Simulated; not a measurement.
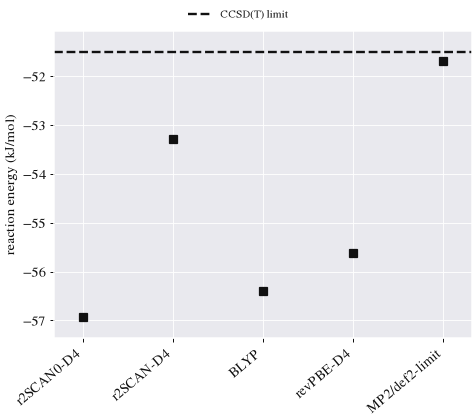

Electronic reaction energy of GeNH₃ ([NH2][GeH]) [singlet] + HBr (Br) → GeHBr ([GeH][Br]) [singlet] + NH₃ (N) (SMILES in brackets) at several levels (functionals in def2-TZVPP unless a basis is named), isolated molecules at PBE0-D4 triple-zeta geometries, minima by their frequencies, no zero-point or thermal terms. The line is frozen-core CCSD(T) at the basis limit (MP2 extrapolated from triple and quadruple zeta, plus CCSD(T) less MP2 in a smaller set). No dispersion term is added to BLYP. The limit lies 4.3 kJ/mol from CCSD(T)/def2-TZVPP, so the line itself is uncertain by a part of that.

### What do zero-point energy and temperature add?

Zero-point change 7.1 kJ/mol; at 298.15 K and 1 bar the CCSD(T) limit plus thermal terms gives an enthalpy of reaction of −43.3 and a free energy of −46.5 kJ/mol (harmonic PBE0-D4 modes, ideal gas).

### Give the values.

```tsv
level	kJ/mol	less CCSD(T) limit
r2SCAN0-D4	−56.9	−5.4
r2SCAN-D4	−53.3	−1.8
BLYP	−56.4	−4.9
revPBE-D4	−55.6	−4.1
MP2/def2-limit	−51.7	−0.2
CCSD(T) limit	−51.5	0.0
```

Known limits of this run: no scalar relativity up to krypton; outer-core shells are correlated without core-valence functions, which makes the correlated values less sure.
